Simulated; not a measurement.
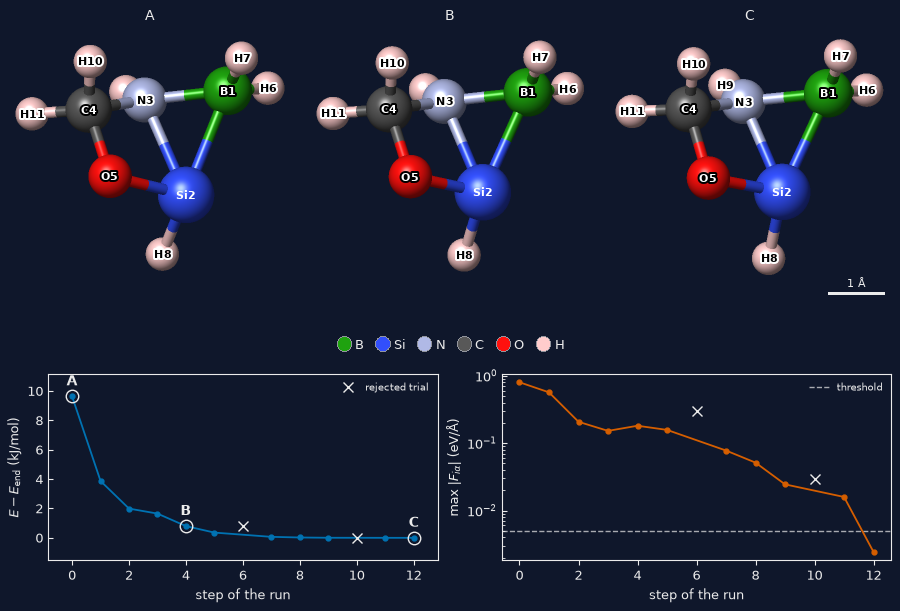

Frames of a relaxation of CH$_{6}$BNOSi, marked on the history of the run. Style: ball-and-stick. Shown at a tilt.

The start comes from PBE-D4/def2-SVP.

Theory: RKS PBE0-D4/def2-TZVP.

Input
```yaml
crystal:
  periodic: [false, false, false]
  atoms:
    - {symbol: B, position_ang: [-1.442318, 0.126130, 0.230285]}
    - {symbol: Si, position_ang: [-0.171589, -1.450895, -0.040038]}
    - {symbol: N, position_ang: [0.047085, 0.446852, 0.497803]}
    - {symbol: C, position_ang: [0.998954, 0.511217, -0.647938]}
    - {symbol: O, position_ang: [0.969747, -0.790723, -1.191249]}
    - {symbol: H, position_ang: [-2.092979, 0.019015, 1.253705]}
    - {symbol: H, position_ang: [-1.913949, 0.531839, -0.816749]}
    - {symbol: H, position_ang: [0.613836, -2.263078, 0.979068]}
    - {symbol: H, position_ang: [0.373048, 0.758818, 1.417000]}
    - {symbol: H, position_ang: [0.669732, 1.274446, -1.391029]}
    - {symbol: H, position_ang: [2.013834, 0.779479, -0.270258]}
basis:
  gaussian: {orbitals: def2-TZVP}
hamiltonian: {xc: pbe0, dispersion: d4}
relax: {f_tol: 0.005, max_steps: 150}
```

Launched with:
```bash
dft run in.yaml --threads 4 --pin off --events-out ev --progress --plain --max-ram 10444MiB
```

Describe the path.

Answer. The largest move after the best rigid fit is that of H8, 0.16 Å. By element the largest moves are H 0.16 Å, Si 0.10 Å, O 0.08 Å, B 0.05 Å, N 0.04 Å, C 0.02 Å. Near-neighbour distances that change, for instance: Si2–N3 1.985 → 1.885 Å, B1–Si2 2.043 → 1.975 Å, Si2–O5 1.750 → 1.695 Å, B1–N3 1.547 → 1.588 Å. Among the angles between lasting bonds that change: N3–Si2–H8 105.8° → 115.5°, Si2–N3–H9 124.7° → 132.9°, Si2–B1–H7 112.6° → 118.8°. After 10 accepted moves (12 points after the start) the energy has fallen by 9.64 kJ/mol. Largest force component: 0.8 eV/Å at the start, 0.0024 eV/Å at the end. The line search rejected the trial steps at points 6, 10 of the run, counted from 0. Cost: 37 s on 4 threads of Arm Neoverse V2, with other jobs on the host. From step 0 to 4: Si2 moves most (0.08 Å), energy −8.84 kJ/mol. From step 4 to 12: H8 moves most (0.11 Å), energy −0.80 kJ/mol.

| step | E − E(0), kJ/mol | largest force component, eV/Å | note |
| --- | --- | --- | --- |
| 0 | 0.00 | 0.7997 |  |
| 1 | -5.76 | 0.5668 |  |
| 2 | -7.64 | 0.2073 |  |
| 3 | -7.99 | 0.1520 |  |
| 4 | -8.84 | 0.1811 |  |
| 5 | -9.28 | 0.1572 |  |
| 6 | -8.81 | 0.2955 | rejected |
| 7 | -9.57 | 0.0776 |  |
| 8 | -9.61 | 0.0514 |  |
| 9 | -9.63 | 0.0245 |  |
| 10 | -9.63 | 0.0296 | rejected |
| 11 | -9.64 | 0.0159 |  |
| 12 | -9.64 | 0.0024 |  |
